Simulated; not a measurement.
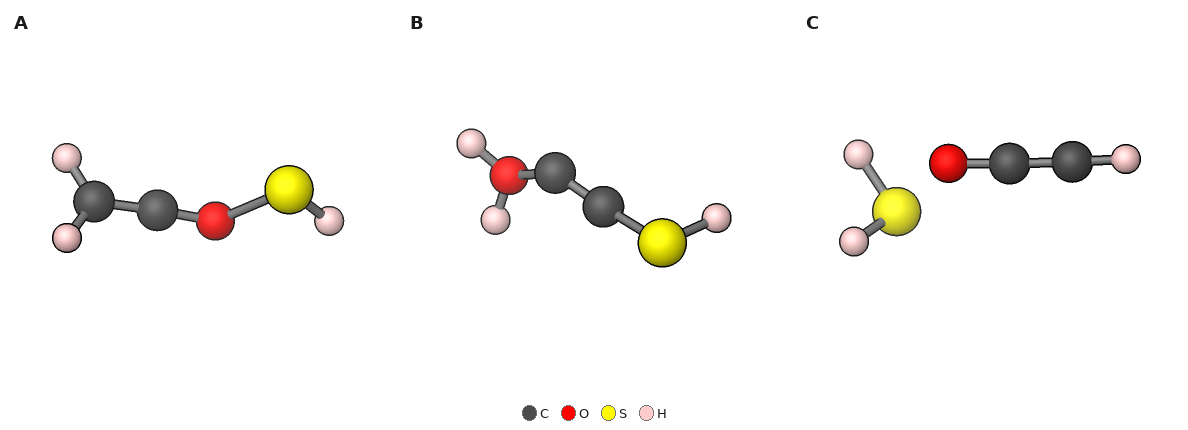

3 stationary structures of one formula. State: charge +1, singlet. Geometries: PBE-D4/def2-SVP. Electronic energies: PBE-D4/def2-SVP, without zero-point energy. No frequency run is at hand to confirm each as a minimum. Each is one conformer, not always the lowest.

### Rank them by energy, lowest first.

A is lowest (Cs); B lies 0.875 eV above it, C lies 1.276 eV above it (Cs).

Time and hardware: 3 timed runs behind this (inputs of 7 atoms) took 17 to 28 s of wall time each, on 2 threads of Intel Xeon Platinum 8488C. The hosts were shared with other jobs. The program was a development build.
